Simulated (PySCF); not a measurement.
# ISe₂: rigid scans about the minimum

Aim: map the energy of doublet ISe₂ about its B3LYP minimum, with rigid distortions.

Method: B3LYP, basis I def2-SVP with ECP28, Se def2-SVP, scalar-relativistic core potentials, no spin–orbit coupling, density fitting; program: PySCF 2.14.0.

## 1. Starting geometry

3 atoms, charge 0, spin multiplicity 2.

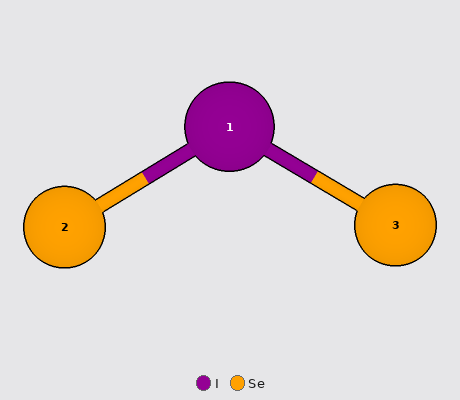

As it starts; iodine purple, selenium orange; atoms are numbered from 1 in the order of the file.

```xyz
3
charge 0 multiplicity 2
I     0.0000    0.0000    0.0000
Se    2.1220    0.0000    1.2758
Se   -2.1220    0.0000    1.2758
```

## 2. Breathing scan

One driver script runs all scans and calls PySCF for each point, on a (75, 302) grid.

A rigid scan with B3LYP: all bonds to the central atom are scaled together. Each point starts from its neighbour's orbitals, and energies count from the minimum.

```tsv
scale of all bonds to the centre	energy (kJ/mol)	dipole size (D)	⟨S²⟩
0.88	165.5	1.87	0.75
0.92	62.4	1.88	0.75
0.96	13.3	1.85	0.75
1.00	0.0	1.80	0.75
1.04	9.7	1.71	0.75
1.08	33.9	1.59	0.75
1.14	84.6	1.37	0.75
1.22	161.8	1.04	0.75
1.35	280.6	0.50	0.85
```

The scan needed 28 s of wall time on 4 threads, shared host.

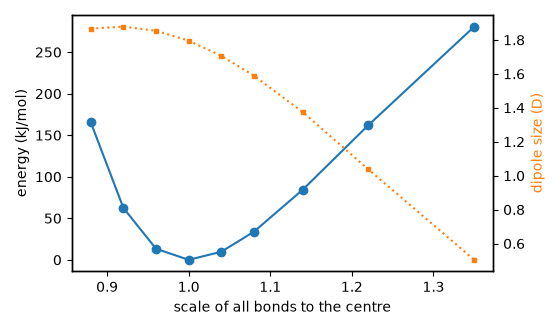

Energy (circles) and dipole moment (squares) along the scan.

## 3. Stretching one bond

A rigid scan with B3LYP: the bond from I to the last atom (Se) is scaled and the rest held.

```tsv
scale of one bond	energy (kJ/mol)	dipole size (D)	⟨S²⟩
0.92	29.2	1.88	0.75
0.96	6.2	1.83	0.75
1.00	0.0	1.80	0.75
1.05	6.5	1.74	0.75
1.12	27.4	1.63	0.81
1.20	42.6	1.15	1.24
1.35	58.2	0.80	1.55
1.55	69.5	0.50	1.70
1.80	74.9	0.55	1.74
2.20	77.0	0.60	1.75
```

The scan took 28 s.

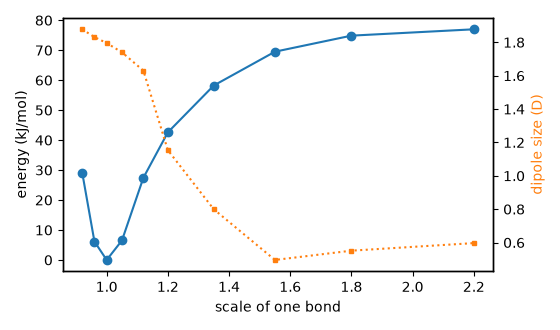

Energy (circles) and dipole moment (squares) along the scan.

⟨S²⟩ grows along the scan: the determinant mixes in higher spin as the pair uncouples.

## 4. Outcome

| quantity | value |
| --- | --- |
| all bonds 4 % longer | 9.7 kJ/mol |
| one bond 20 % longer | 42.6 kJ/mol |

**Reading.** The well is lopsided, 13.3 kJ/mol for 4 % shorter bonds against 9.7 for 4 % longer ones. A two-component treatment could change these values noticeably.
